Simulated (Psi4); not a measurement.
# N2H4 (hydrazine): UMVS/aug-pcseg-0 (density fitting)

What is the vertical singlet–triplet gap of N2H4 (hydrazine) at UMVS/aug-pcseg-0 (density fitting)? 

The results are computed with Psi4 1.11.

### 1 Starting point

N2H4: 6 atoms, total charge 0, spin state singlet. As SMILES, `NN`. The coordinates come from a PBE0-D4/def2-TZVP relaxation. This is one conformer, not always the lowest.

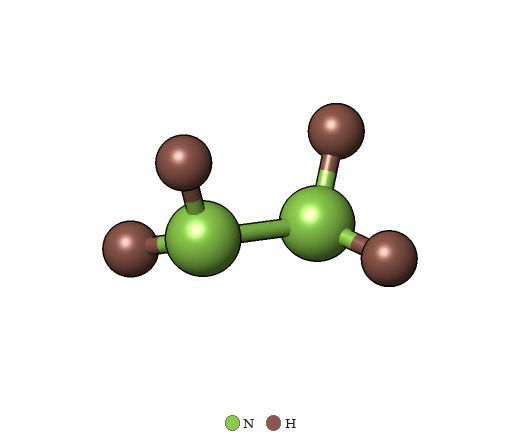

The structure, seen from a chosen angle (nitrogen green, hydrogen brown).

### 2 Energy and gradient at UMVS/aug-pcseg-0 (density fitting)

h4n2.xyz reads:

```xyz
6
H4N2
N     -0.135100    -0.701700     0.195900
N      0.447300     0.583800     0.089900
H     -1.076200    -0.737600    -0.180500
H      0.438700    -1.352200    -0.322700
H      0.103900     1.104700    -0.709700
H      0.221500     1.102900     0.927100
```

run.py reads:

```python
import psi4

psi4.set_memory('1600 MB')
psi4.set_num_threads(1)
psi4.set_output_file('psi4.out', False)

with open('h4n2.xyz') as f:
    atoms = ''.join(f.readlines()[2:])
geom = psi4.geometry('0 1\n' + atoms + '')

psi4.set_options({
    'reference': 'uks',
    'scf_type': 'mem_df',
})

e_tot, wfn = psi4.gradient('mvs/aug-pcseg-0', molecule=geom, return_wfn=True)
print('gradient / Eh bohr^-1')
print(e_tot.np.round(6))
print(f'energy = {wfn.energy():.10f} Eh')
```

On the command line:

```sh
$ python run.py
```

psi4.out:

```text
[...]
  Running in c1 symmetry.
[...]
  Nuclear repulsion =   41.833711016275608
[...]
  Multiplicity = 1
[...]
  Nalpha       = 9
  Nbeta        = 9
[...]
    Number of basis functions: 38
[...]
   @DF-UKS iter   1:  -111.21795379812384   -1.04985e-01   2.02508e-02 ADIIS/DIIS
[...]
   @DF-UKS iter  10:  -111.46853235704631   -1.67688e-12   2.03993e-09 DIIS
[...]
   @S^2 Observed:               -1.421085472E-14
[...]
    Orbital Energies [Eh]
    ---------------------
    Alpha Occupied:
       1A    -14.193627     2A    -14.193390     3A     -0.977979
       4A     -0.754028     5A     -0.503349     6A     -0.484028
       7A     -0.454048     8A     -0.226220     9A     -0.223647
    Alpha Virtual:
      10A      0.010075    11A      0.035437    12A      0.058343
      13A      0.061113    14A      0.141543    15A      0.143127
      16A      0.191007    17A      0.192388    18A      0.210764
      19A      0.225326    20A      0.226213    21A      0.237986
      22A      0.251809    23A      0.254807    24A      0.298454
      25A      0.333353    26A      0.338458    27A      0.947066
[...]
  @DF-UKS Final Energy:  -111.46853235704631
   => Energetics <=
    Nuclear Repulsion Energy =             41.8337110162756076
    One-Electron Energy =                -232.9391853295422834
    Two-Electron Energy =                  94.7873191657839413
    DFT Exchange-Correlation Energy =     -15.1503772095635654
    Empirical Dispersion Energy =           0.0000000000000000
    VV10 Nonlocal Energy =                  0.0000000000000000
    Total Energy =                       -111.4685323570463140
[...]
 Multipole Moments:
 ------------------------------------------------------------------------------------
     Multipole            Electronic (a.u.)      Nuclear  (a.u.)        Total (a.u.)
 ------------------------------------------------------------------------------------
 L = 1.  Multiply by 2.5417464519 to convert [e a0] to [Debye]
 Dipole X            :          0.0397937           -0.7676393           -0.7278456
 Dipole Y            :         -0.0149982            0.2898422            0.2748440
 Dipole Z            :          0.0364345           -0.7028019           -0.6663674
 Magnitude           :                                                    1.0243749
[...]
  -Total Gradient:
     Atom            X                  Y                   Z
    ------   -----------------  -----------------  -----------------
       1        0.006376120096     0.023228021161    -0.004545707399
       2       -0.012996074541    -0.020729142060    -0.001527319581
       3        0.017196034102     0.001934759793    -0.000091275548
       4       -0.010870174766     0.012584690969     0.000824837724
       5       -0.000652445976    -0.008179041903     0.015238982694
       6       -0.004141712415    -0.006912644906    -0.014563033947
[...]
```

Standard output:

```text
gradient / Eh bohr^-1
[[ 6.3760e-03  2.3228e-02 -4.5460e-03]
 [-1.2996e-02 -2.0729e-02 -1.5270e-03]
 [ 1.7196e-02  1.9350e-03 -9.1000e-05]
 [-1.0870e-02  1.2585e-02  8.2500e-04]
 [-6.5200e-04 -8.1790e-03  1.5239e-02]
 [-4.1420e-03 -6.9130e-03 -1.4563e-02]]
energy = -111.4685323570 Eh
```

Run time: 5.4 s. Hardware: 1 thread of Intel Xeon 6975P-C (Granite Rapids), shared host; peak memory 0.56 GiB.

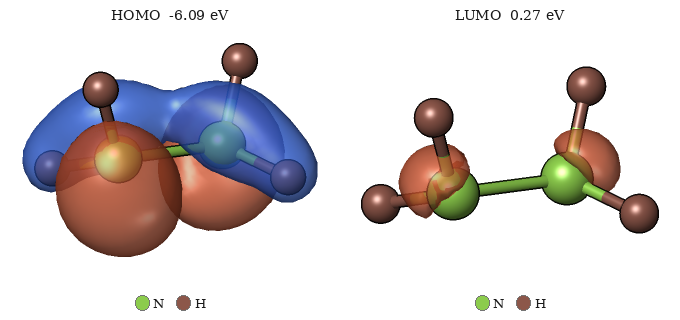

Frontier orbitals of this run (spin up), surfaces at ±0.2 Å^-3/2.

### 3 The triplet, same level

job.inp reads:

```
memory 1.6 GB

molecule molecule1 {
  0 3
  N     -0.135100    -0.701700     0.195900
  N      0.447300     0.583800     0.089900
  H     -1.076200    -0.737600    -0.180500
  H      0.438700    -1.352200    -0.322700
  H      0.103900     1.104700    -0.709700
  H      0.221500     1.102900     0.927100
}

set reference uks
set scf_type mem_df

E, wfn = gradient("mvs/aug-pcseg-0", return_wfn=True)
```

On the command line:

```sh
$ psi4 job.inp job.out -n 1
```

job.out, shortened:

```text
[...]
  Running in c1 symmetry.
[...]
  Nuclear repulsion =   41.833711016275608
[...]
  Multiplicity = 3
[...]
  Nalpha       = 10
  Nbeta        = 8
[...]
    Number of basis functions: 38
[...]
   @DF-UKS iter   1:  -110.92655338418112    1.86416e-01   1.99344e-02 DIIS/ADIIS
[...]
   @DF-UKS iter  19:  -111.24325275746178   -7.36122e-12   9.14018e-09 DIIS
[...]
   @S^2 Observed:                2.001875818E+00
[...]
  @DF-UKS Final Energy:  -111.24325275746178
   => Energetics <=
    Nuclear Repulsion Energy =             41.8337110162756076
    One-Electron Energy =                -230.4347357674806176
    Two-Electron Energy =                  92.2718007645005969
    DFT Exchange-Correlation Energy =     -14.9140287707573513
    Empirical Dispersion Energy =           0.0000000000000000
    VV10 Nonlocal Energy =                  0.0000000000000000
    Total Energy =                       -111.2432527574617751
[...]
 Multipole Moments:
 ------------------------------------------------------------------------------------
     Multipole            Electronic (a.u.)      Nuclear  (a.u.)        Total (a.u.)
 ------------------------------------------------------------------------------------
 L = 1.  Multiply by 2.5417464519 to convert [e a0] to [Debye]
 Dipole X            :          1.7458730           -0.7676393            0.9782336
 Dipole Y            :         -0.6594913            0.2898422           -0.3696491
 Dipole Z            :          1.5981505           -0.7028019            0.8953486
 Magnitude           :                                                    1.3766737
[...]
  -Total Gradient:
     Atom            X                  Y                   Z
    ------   -----------------  -----------------  -----------------
       1       -0.008335436863    -0.000076476959    -0.017137277889
       2       -0.015894742656     0.009230938431    -0.005047371073
       3        0.037486226991    -0.008753518388     0.028211468836
       4       -0.026810953546     0.037216770414    -0.010994575397
       5        0.029783903019    -0.016653798235     0.033380256499
       6       -0.024616557801    -0.017799032807    -0.036085071939
[...]
```

Run time: 8.1 s. Hardware: 1 thread of Intel Xeon 6975P-C (Granite Rapids), shared host; peak memory 0.56 GiB.

### 4 Summary of results

Level: UMVS/aug-pcseg-0 (density fitting).

| quantity | value |
| --- | --- |
| singlet: total energy | -111.46853 Eh |
| singlet: dipole moment | 2.60 D |
| singlet: HOMO energy | -6.09 eV |
| singlet: LUMO energy | 0.27 eV |
| singlet: HOMO–LUMO gap | 6.36 eV |
| triplet: total energy | -111.24325 Eh |
| triplet: dipole moment | 3.50 D |
| triplet: HOMO energy (highest over α and β) | -2.40 eV |
| triplet: ⟨S²⟩ | 2.002 |
| vertical energy of the triplet above the singlet | 6.130 eV |

What this shows: At this shape the triplet lies 6.13 eV (141 kcal/mol) above the singlet.
